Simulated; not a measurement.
# ZrNH$_{4}$OF$_{3}$: molecular dynamics (part 1 of 3)

System: ZrNH$_{4}$OF$_{3}$.
Method: RKS B3LYP/def2-SVP.

It belongs to a series of runs on one base structure; here: dynamics from the highest image of the converged band. Figures and captions count atoms from 1; the log counts them from 0 in places.

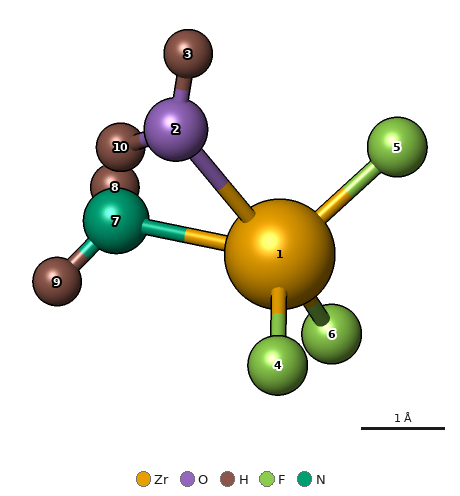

The structure as given in the input (ball-and-stick view, seen at a tilt; atoms are numbered from 1 in the order of the input). Sticks mark near contacts.

**Input**
```yaml
crystal:
  periodic: [false, false, false]
  atoms:
    - { symbol: Zr, position_ang: [0.25618, -0.302304, -0.081247] }
    - { symbol: O, position_ang: [0.401455, 0.05474, 2.118397] }
    - { symbol: H, position_ang: [-0.223303, 0.371119, 2.783101] }
    - { symbol: F, position_ang: [1.663836, 0.8796, -0.605338] }
    - { symbol: F, position_ang: [-1.517844, 0.425485, 0.023546] }
    - { symbol: F, position_ang: [-0.023609, -1.367444, -1.655486] }
    - { symbol: "N", position_ang: [0.92184, -2.044458, 1.111142] }
    - { symbol: H, position_ang: [0.328743, -2.877743, 1.113578] }
    - { symbol: H, position_ang: [1.885084, -2.374596, 1.011709] }
    - { symbol: H, position_ang: [0.666421, -1.043197, 2.079898] }
basis:
  gaussian: { orbitals: def2-SVP }
hamiltonian:
  xc: b3lyp
md:
  timestep: 0.5
  n_steps: 200
  ensemble: nve
  temperature: 100.0
  initial_velocities: maxwell_boltzmann
  seed: 7250
```

Launched with:
```bash
dft run input.yaml --threads 4 --pin off --max-ram 5120MiB --backend cpu --events-out ev --progress --plain --runs-dir out
```

**Output**
```
Engine: dft, aarch64-unknown-linux-gnu
Functional definition: B3LYP
  parameter a0 = 0.2
  parameter ax = 0.72
  parameter ac = 0.81
  exchange = (1 - a0 - ax)*slater_x + ax*b88_x + a0*exact_x
  correlation = (1 - ac)*vwn_rpa_c + ac*lyp_c
1286 factors; integrals over basis functions are off by at most 4.4e-4 eV
mean field evaluation 1: about -13018.5110 eV, gradient 9.1e1 eV
mean field evaluation 2: about -12963.7006 eV, gradient 2.0e2 eV
mean field evaluation 4: about -13032.8120 eV, gradient 1.2e1 eV
mean field evaluation 8: about -13033.1050 eV, gradient 2.9e-1 eV
mean field evaluation 16: about -13033.1052 eV, gradient 3.2e-5 eV
mean field -13033.10516493 eV, -478.9577806551 hartree, gradient 3.2e-5 eV, S^2 0.000000; 0 other end points of the search recorded, 0 dependent functions left out
the calculation of the forces begins
reference -13033.10550450 eV, -478.9577931343 hartree; 29, 29 occupied and 92, 92 virtual orbitals, 1286 factors
md step     0: t =     0.00 fs  T =   100.0 K  F+E_penalty+E_count = -13033.10516493 eV  E_kin = 0.103408 eV  conserved = -13033.00175693 eV  (28 SCF iters)
these checks for a lower state are left out or cut short: starts, cluster_reference, orbital_swaps, neighbouring_geometries, increment
1286 factors; integrals over basis functions are off by at most 4.4e-4 eV
mean field -13033.10404212 eV, -478.9577393926 hartree, gradient 1.8e-5 eV, S^2 0.000000; 0 other end points of the search recorded, 0 dependent functions left out
the calculation of the forces begins
reference -13033.10438176 eV, -478.9577518743 hartree; 29, 29 occupied and 92, 92 virtual orbitals, 1286 factors
md step     1: t =     0.50 fs  T =    98.9 K  F+E_penalty+E_count = -13033.10404212 eV  E_kin = 0.102298 eV  conserved = -13033.00174395 eV  (25 SCF iters)
[... from here on the SCF iterations and repeated set-up lines of each step are left out, up to the last step ...]
md step     2: t =     1.00 fs  T =    95.6 K  F+E_penalty+E_count = -13033.10052338 eV  E_kin = 0.098807 eV  conserved = -13033.00171640 eV  (25 SCF iters)
md step     3: t =     1.50 fs  T =    90.3 K  F+E_penalty+E_count = -13033.09502893 eV  E_kin = 0.093350 eV  conserved = -13033.00167866 eV  (25 SCF iters)
md step     4: t =     2.00 fs  T =    83.7 K  F+E_penalty+E_count = -13033.08814327 eV  E_kin = 0.086507 eV  conserved = -13033.00163618 eV  (25 SCF iters)
md step     5: t =     2.50 fs  T =    76.3 K  F+E_penalty+E_count = -13033.08053151 eV  E_kin = 0.078938 eV  conserved = -13033.00159382 eV  (25 SCF iters)
md step     6: t =     3.00 fs  T =    69.0 K  F+E_penalty+E_count = -13033.07286096 eV  E_kin = 0.071305 eV  conserved = -13033.00155553 eV  (25 SCF iters)
md step     7: t =     3.50 fs  T =    62.1 K  F+E_penalty+E_count = -13033.06573841 eV  E_kin = 0.064215 eV  conserved = -13033.00152381 eV  (26 SCF iters)
md step     8: t =     4.00 fs  T =    56.3 K  F+E_penalty+E_count = -13033.05966787 eV  E_kin = 0.058168 eV  conserved = -13033.00149991 eV  (25 SCF iters)
md step     9: t =     4.50 fs  T =    51.8 K  F+E_penalty+E_count = -13033.05502657 eV  E_kin = 0.053541 eV  conserved = -13033.00148518 eV  (25 SCF iters)
md step    10: t =     5.00 fs  T =    48.9 K  F+E_penalty+E_count = -13033.05204951 eV  E_kin = 0.050570 eV  conserved = -13033.00147982 eV  (25 SCF iters)
md step    11: t =     5.50 fs  T =    47.7 K  F+E_penalty+E_count = -13033.05082227 eV  E_kin = 0.049338 eV  conserved = -13033.00148425 eV  (25 SCF iters)
md step    12: t =     6.00 fs  T =    48.1 K  F+E_penalty+E_count = -13033.05127564 eV  E_kin = 0.049778 eV  conserved = -13033.00149784 eV  (25 SCF iters)
md step    13: t =     6.50 fs  T =    50.0 K  F+E_penalty+E_count = -13033.05319017 eV  E_kin = 0.051670 eV  conserved = -13033.00152028 eV  (24 SCF iters)
md step    14: t =     7.00 fs  T =    52.9 K  F+E_penalty+E_count = -13033.05620932 eV  E_kin = 0.054660 eV  conserved = -13033.00154931 eV  (25 SCF iters)
md step    15: t =     7.50 fs  T =    56.4 K  F+E_penalty+E_count = -13033.05987254 eV  E_kin = 0.058291 eV  conserved = -13033.00158180 eV  (24 SCF iters)
md step    16: t =     8.00 fs  T =    60.0 K  F+E_penalty+E_count = -13033.06366443 eV  E_kin = 0.062051 eV  conserved = -13033.00161376 eV  (25 SCF iters)
md step    17: t =     8.50 fs  T =    63.3 K  F+E_penalty+E_count = -13033.06707758 eV  E_kin = 0.065437 eV  conserved = -13033.00164095 eV  (25 SCF iters)
md step    18: t =     9.00 fs  T =    65.8 K  F+E_penalty+E_count = -13033.06967984 eV  E_kin = 0.068020 eV  conserved = -13033.00165954 eV  (24 SCF iters)
md step    19: t =     9.50 fs  T =    67.2 K  F+E_penalty+E_count = -13033.07117453 eV  E_kin = 0.069508 eV  conserved = -13033.00166681 eV  (25 SCF iters)
md step    20: t =    10.00 fs  T =    67.5 K  F+E_penalty+E_count = -13033.07144274 eV  E_kin = 0.069781 eV  conserved = -13033.00166192 eV  (25 SCF iters)
md step    21: t =    10.50 fs  T =    66.6 K  F+E_penalty+E_count = -13033.07055873 eV  E_kin = 0.068913 eV  conserved = -13033.00164548 eV  (25 SCF iters)
md step    22: t =    11.00 fs  T =    64.9 K  F+E_penalty+E_count = -13033.06877840 eV  E_kin = 0.067159 eV  conserved = -13033.00161987 eV  (30 SCF iters)
md step    23: t =    11.50 fs  T =    62.8 K  F+E_penalty+E_count = -13033.06650389 eV  E_kin = 0.064916 eV  conserved = -13033.00158819 eV  (25 SCF iters)
md step    24: t =    12.00 fs  T =    60.6 K  F+E_penalty+E_count = -13033.06423540 eV  E_kin = 0.062682 eV  conserved = -13033.00155362 eV  (25 SCF iters)
md step    25: t =    12.50 fs  T =    59.0 K  F+E_penalty+E_count = -13033.06252201 eV  E_kin = 0.061003 eV  conserved = -13033.00151861 eV  (25 SCF iters)
md step    26: t =    13.00 fs  T =    58.4 K  F+E_penalty+E_count = -13033.06192189 eV  E_kin = 0.060437 eV  conserved = -13033.00148474 eV  (25 SCF iters)
md step    27: t =    13.50 fs  T =    59.5 K  F+E_penalty+E_count = -13033.06297674 eV  E_kin = 0.061524 eV  conserved = -13033.00145272 eV  (25 SCF iters)
md step    28: t =    14.00 fs  T =    62.6 K  F+E_penalty+E_count = -13033.06620010 eV  E_kin = 0.064777 eV  conserved = -13033.00142261 eV  (25 SCF iters)
md step    29: t =    14.50 fs  T =    68.4 K  F+E_penalty+E_count = -13033.07207531 eV  E_kin = 0.070681 eV  conserved = -13033.00139426 eV  (33 SCF iters)
md step    30: t =    15.00 fs  T =    77.1 K  F+E_penalty+E_count = -13033.08105737 eV  E_kin = 0.079690 eV  conserved = -13033.00136786 eV  (33 SCF iters)
md step    31: t =    15.50 fs  T =    89.2 K  F+E_penalty+E_count = -13033.09357271 eV  E_kin = 0.092229 eV  conserved = -13033.00134400 eV  (33 SCF iters)
md step    32: t =    16.00 fs  T =   105.1 K  F+E_penalty+E_count = -13033.11001207 eV  E_kin = 0.108687 eV  conserved = -13033.00132469 eV  (33 SCF iters)
md step    33: t =    16.50 fs  T =   125.1 K  F+E_penalty+E_count = -13033.13070672 eV  E_kin = 0.129392 eV  conserved = -13033.00131471 eV  (33 SCF iters)
md step    34: t =    17.00 fs  T =   149.5 K  F+E_penalty+E_count = -13033.15587016 eV  E_kin = 0.154548 eV  conserved = -13033.00132191 eV  (33 SCF iters)
md step    35: t =    17.50 fs  T =   178.1 K  F+E_penalty+E_count = -13033.18548454 eV  E_kin = 0.184123 eV  conserved = -13033.00136180 eV  (33 SCF iters)
md step    36: t =    18.00 fs  T =   210.5 K  F+E_penalty+E_count = -13033.21909320 eV  E_kin = 0.217636 eV  conserved = -13033.00145749 eV  (33 SCF iters)
md step    37: t =    18.50 fs  T =   245.5 K  F+E_penalty+E_count = -13033.25548876 eV  E_kin = 0.253851 eV  conserved = -13033.00163747 eV  (32 SCF iters)
md step    38: t =    19.00 fs  T =   280.8 K  F+E_penalty+E_count = -13033.29233669 eV  E_kin = 0.290413 eV  conserved = -13033.00192408 eV  (33 SCF iters)
md step    39: t =    19.50 fs  T =   312.9 K  F+E_penalty+E_count = -13033.32591269 eV  E_kin = 0.323605 eV  conserved = -13033.00230722 eV  (33 SCF iters)
md step    40: t =    20.00 fs  T =   337.2 K  F+E_penalty+E_count = -13033.35134510 eV  E_kin = 0.348642 eV  conserved = -13033.00270296 eV  (33 SCF iters)
md step    41: t =    20.50 fs  T =   349.1 K  F+E_penalty+E_count = -13033.36392596 eV  E_kin = 0.360999 eV  conserved = -13033.00292710 eV  (33 SCF iters)
md step    42: t =    21.00 fs  T =   347.2 K  F+E_penalty+E_count = -13033.36178087 eV  E_kin = 0.359031 eV  conserved = -13033.00274960 eV  (31 SCF iters)
md step    43: t =    21.50 fs  T =   335.5 K  F+E_penalty+E_count = -13033.34898194 eV  E_kin = 0.346897 eV  conserved = -13033.00208524 eV  (32 SCF iters)
md step    44: t =    22.00 fs  T =   324.1 K  F+E_penalty+E_count = -13033.33633532 eV  E_kin = 0.335113 eV  conserved = -13033.00122261 eV  (31 SCF iters)
md step    45: t =    22.50 fs  T =   325.0 K  F+E_penalty+E_count = -13033.33686851 eV  E_kin = 0.336105 eV  conserved = -13033.00076311 eV  (32 SCF iters)
md step    46: t =    23.00 fs  T =   344.4 K  F+E_penalty+E_count = -13033.35724710 eV  E_kin = 0.356128 eV  conserved = -13033.00111941 eV  (32 SCF iters)
md step    47: t =    23.50 fs  T =   377.2 K  F+E_penalty+E_count = -13033.39210987 eV  E_kin = 0.390034 eV  conserved = -13033.00207603 eV  (32 SCF iters)
md step    48: t =    24.00 fs  T =   410.2 K  F+E_penalty+E_count = -13033.42719602 eV  E_kin = 0.424201 eV  conserved = -13033.00299481 eV  (32 SCF iters)
md step    49: t =    24.50 fs  T =   430.4 K  F+E_penalty+E_count = -13033.44849421 eV  E_kin = 0.445104 eV  conserved = -13033.00339034 eV  (32 SCF iters)
md step    50: t =    25.00 fs  T =   431.6 K  F+E_penalty+E_count = -13033.44952036 eV  E_kin = 0.446320 eV  conserved = -13033.00320052 eV  (32 SCF iters)
md step    51: t =    25.50 fs  T =   415.8 K  F+E_penalty+E_count = -13033.43263213 eV  E_kin = 0.429989 eV  conserved = -13033.00264279 eV  (32 SCF iters)
md step    52: t =    26.00 fs  T =   390.8 K  F+E_penalty+E_count = -13033.40606115 eV  E_kin = 0.404083 eV  conserved = -13033.00197789 eV  (33 SCF iters)
md step    53: t =    26.50 fs  T =   366.1 K  F+E_penalty+E_count = -13033.38000636 eV  E_kin = 0.378616 eV  conserved = -13033.00138995 eV  (33 SCF iters)
md step    54: t =    27.00 fs  T =   350.8 K  F+E_penalty+E_count = -13033.36369480 eV  E_kin = 0.362718 eV  conserved = -13033.00097700 eV  (33 SCF iters)
md step    55: t =    27.50 fs  T =   351.0 K  F+E_penalty+E_count = -13033.36370046 eV  E_kin = 0.362916 eV  conserved = -13033.00078473 eV  (33 SCF iters)
md step    56: t =    28.00 fs  T =   369.7 K  F+E_penalty+E_count = -13033.38310187 eV  E_kin = 0.382263 eV  conserved = -13033.00083914 eV  (33 SCF iters)
md step    57: t =    28.50 fs  T =   406.0 K  F+E_penalty+E_count = -13033.42102591 eV  E_kin = 0.419865 eV  conserved = -13033.00116064 eV  (33 SCF iters)
md step    58: t =    29.00 fs  T =   455.1 K  F+E_penalty+E_count = -13033.47238258 eV  E_kin = 0.470628 eV  conserved = -13033.00175416 eV  (32 SCF iters)
md step    59: t =    29.50 fs  T =   508.1 K  F+E_penalty+E_count = -13033.52796380 eV  E_kin = 0.525396 eV  conserved = -13033.00256788 eV  (32 SCF iters)
md step    60: t =    30.00 fs  T =   553.3 K  F+E_penalty+E_count = -13033.57553379 eV  E_kin = 0.572110 eV  conserved = -13033.00342390 eV  (31 SCF iters)
md step    61: t =    30.50 fs  T =   579.2 K  F+E_penalty+E_count = -13033.60289598 eV  E_kin = 0.598936 eV  conserved = -13033.00396027 eV  (31 SCF iters)
md step    62: t =    31.00 fs  T =   580.1 K  F+E_penalty+E_count = -13033.60355211 eV  E_kin = 0.599836 eV  conserved = -13033.00371588 eV  (30 SCF iters)
md step    63: t =    31.50 fs  T =   561.7 K  F+E_penalty+E_count = -13033.58329753 eV  E_kin = 0.580795 eV  conserved = -13033.00250214 eV  (30 SCF iters)
md step    64: t =    32.00 fs  T =   542.7 K  F+E_penalty+E_count = -13033.56208582 eV  E_kin = 0.561190 eV  conserved = -13033.00089563 eV  (31 SCF iters)
md step    65: t =    32.50 fs  T =   545.9 K  F+E_penalty+E_count = -13033.56465055 eV  E_kin = 0.564544 eV  conserved = -13033.00010689 eV  (32 SCF iters)
md step    66: t =    33.00 fs  T =   582.1 K  F+E_penalty+E_count = -13033.60278875 eV  E_kin = 0.601934 eV  conserved = -13033.00085516 eV  (32 SCF iters)
md step    67: t =    33.50 fs  T =   640.8 K  F+E_penalty+E_count = -13033.66520653 eV  E_kin = 0.662674 eV  conserved = -13033.00253211 eV  (32 SCF iters)
md step    68: t =    34.00 fs  T =   698.5 K  F+E_penalty+E_count = -13033.72615716 eV  E_kin = 0.722255 eV  conserved = -13033.00390172 eV  (31 SCF iters)
md step    69: t =    34.50 fs  T =   734.2 K  F+E_penalty+E_count = -13033.76346162 eV  E_kin = 0.759173 eV  conserved = -13033.00428825 eV  (31 SCF iters)
md step    70: t =    35.00 fs  T =   740.2 K  F+E_penalty+E_count = -13033.76926686 eV  E_kin = 0.765444 eV  conserved = -13033.00382250 eV  (31 SCF iters)
md step    71: t =    35.50 fs  T =   721.5 K  F+E_penalty+E_count = -13033.74906713 eV  E_kin = 0.746099 eV  conserved = -13033.00296767 eV  (31 SCF iters)
md step    72: t =    36.00 fs  T =   689.5 K  F+E_penalty+E_count = -13033.71513304 eV  E_kin = 0.713023 eV  conserved = -13033.00211040 eV  (30 SCF iters)
md step    73: t =    36.50 fs  T =   656.7 K  F+E_penalty+E_count = -13033.68048440 eV  E_kin = 0.679033 eV  conserved = -13033.00145175 eV  (31 SCF iters)
md step    74: t =    37.00 fs  T =   632.8 K  F+E_penalty+E_count = -13033.65544573 eV  E_kin = 0.654384 eV  conserved = -13033.00106152 eV  (32 SCF iters)
md step    75: t =    37.50 fs  T =   624.0 K  F+E_penalty+E_count = -13033.64624648 eV  E_kin = 0.645291 eV  conserved = -13033.00095504 eV  (32 SCF iters)
md step    76: t =    38.00 fs  T =   631.9 K  F+E_penalty+E_count = -13033.65459188 eV  E_kin = 0.653451 eV  conserved = -13033.00114077 eV  (32 SCF iters)
md step    77: t =    38.50 fs  T =   653.6 K  F+E_penalty+E_count = -13033.67749791 eV  E_kin = 0.675869 eV  conserved = -13033.00162872 eV  (32 SCF iters)
md step    78: t =    39.00 fs  T =   681.6 K  F+E_penalty+E_count = -13033.70726486 eV  E_kin = 0.704867 eV  conserved = -13033.00239824 eV  (32 SCF iters)
md step    79: t =    39.50 fs  T =   704.7 K  F+E_penalty+E_count = -13033.73208267 eV  E_kin = 0.728758 eV  conserved = -13033.00332514 eV  (31 SCF iters)
md step    80: t =    40.00 fs  T =   710.1 K  F+E_penalty+E_count = -13033.73834657 eV  E_kin = 0.734256 eV  conserved = -13033.00409020 eV  (31 SCF iters)
md step    81: t =    40.50 fs  T =   688.2 K  F+E_penalty+E_count = -13033.71585871 eV  E_kin = 0.711678 eV  conserved = -13033.00418060 eV  (31 SCF iters)
md step    82: t =    41.00 fs  T =   640.4 K  F+E_penalty+E_count = -13033.66545907 eV  E_kin = 0.662274 eV  conserved = -13033.00318484 eV  (29 SCF iters)
md step    83: t =    41.50 fs  T =   583.1 K  F+E_penalty+E_count = -13033.60431525 eV  E_kin = 0.602924 eV  conserved = -13033.00139110 eV  (32 SCF iters)
md step    84: t =    42.00 fs  T =   542.0 K  F+E_penalty+E_count = -13033.56048415 eV  E_kin = 0.560464 eV  conserved = -13033.00002028 eV  (32 SCF iters)
md step    85: t =    42.50 fs  T =   536.1 K  F+E_penalty+E_count = -13033.55465858 eV  E_kin = 0.554419 eV  conserved = -13033.00024000 eV  (32 SCF iters)
md step    86: t =    43.00 fs  T =   562.6 K  F+E_penalty+E_count = -13033.58357920 eV  E_kin = 0.581751 eV  conserved = -13033.00182858 eV  (32 SCF iters)
md step    87: t =    43.50 fs  T =   599.3 K  F+E_penalty+E_count = -13033.62316890 eV  E_kin = 0.619721 eV  conserved = -13033.00344834 eV  (30 SCF iters)
md step    88: t =    44.00 fs  T =   622.4 K  F+E_penalty+E_count = -13033.64773365 eV  E_kin = 0.643633 eV  conserved = -13033.00410083 eV  (31 SCF iters)
md step    89: t =    44.50 fs  T =   620.4 K  F+E_penalty+E_count = -13033.64527790 eV  E_kin = 0.641517 eV  conserved = -13033.00376104 eV  (32 SCF iters)
md step    90: t =    45.00 fs  T =   595.8 K  F+E_penalty+E_count = -13033.61905205 eV  E_kin = 0.616128 eV  conserved = -13033.00292400 eV  (32 SCF iters)
md step    91: t =    45.50 fs  T =   559.6 K  F+E_penalty+E_count = -13033.58076279 eV  E_kin = 0.578712 eV  conserved = -13033.00205104 eV  (32 SCF iters)
md step    92: t =    46.00 fs  T =   524.3 K  F+E_penalty+E_count = -13033.54350752 eV  E_kin = 0.542126 eV  conserved = -13033.00138141 eV  (33 SCF iters)
md step    93: t =    46.50 fs  T =   499.7 K  F+E_penalty+E_count = -13033.51772319 eV  E_kin = 0.516736 eV  conserved = -13033.00098716 eV  (33 SCF iters)
md step    94: t =    47.00 fs  T =   492.1 K  F+E_penalty+E_count = -13033.50969614 eV  E_kin = 0.508821 eV  conserved = -13033.00087524 eV  (32 SCF iters)
md step    95: t =    47.50 fs  T =   503.0 K  F+E_penalty+E_count = -13033.52123045 eV  E_kin = 0.520183 eV  conserved = -13033.00104751 eV  (33 SCF iters)
md step    96: t =    48.00 fs  T =   530.0 K  F+E_penalty+E_count = -13033.54956015 eV  E_kin = 0.548050 eV  conserved = -13033.00151036 eV  (33 SCF iters)
md step    97: t =    48.50 fs  T =   565.8 K  F+E_penalty+E_count = -13033.58735458 eV  E_kin = 0.585116 eV  conserved = -13033.00223817 eV  (33 SCF iters)
md step    98: t =    49.00 fs  T =   599.8 K  F+E_penalty+E_count = -13033.62334873 eV  E_kin = 0.620243 eV  conserved = -13033.00310555 eV  (32 SCF iters)
md step    99: t =    49.50 fs  T =   619.7 K  F+E_penalty+E_count = -13033.64459095 eV  E_kin = 0.640774 eV  conserved = -13033.00381715 eV  (32 SCF iters)
md step   100: t =    50.00 fs  T =   616.3 K  F+E_penalty+E_count = -13033.64119003 eV  E_kin = 0.637258 eV  conserved = -13033.00393216 eV  (32 SCF iters)
md step   101: t =    50.50 fs  T =   589.6 K  F+E_penalty+E_count = -13033.61285240 eV  E_kin = 0.609723 eV  conserved = -13033.00312987 eV  (30 SCF iters)
md step   102: t =    51.00 fs  T =   552.5 K  F+E_penalty+E_count = -13033.57302266 eV  E_kin = 0.571346 eV  conserved = -13033.00167675 eV  (33 SCF iters)
md step   103: t =    51.50 fs  T =   525.7 K  F+E_penalty+E_count = -13033.54414301 eV  E_kin = 0.543590 eV  conserved = -13033.00055307 eV  (33 SCF iters)
md step   104: t =    52.00 fs  T =   524.5 K  F+E_penalty+E_count = -13033.54309167 eV  E_kin = 0.542422 eV  conserved = -13033.00066926 eV  (33 SCF iters)
md step   105: t =    52.50 fs  T =   547.7 K  F+E_penalty+E_count = -13033.56821193 eV  E_kin = 0.566338 eV  conserved = -13033.00187349 eV  (33 SCF iters)
md step   106: t =    53.00 fs  T =   578.5 K  F+E_penalty+E_count = -13033.60139282 eV  E_kin = 0.598243 eV  conserved = -13033.00315017 eV  (33 SCF iters)
md step   107: t =    53.50 fs  T =   598.5 K  F+E_penalty+E_count = -13033.62258270 eV  E_kin = 0.618881 eV  conserved = -13033.00370147 eV  (32 SCF iters)
```

Run time: the B3LYP/def2-SVP dynamics run behind this (10 atoms in its input) took 7.5 min of wall time on 4 threads of Arm Neoverse V2, with a peak memory of 0.28 GiB. The host was shared, so the time is rough. The program was a development build.
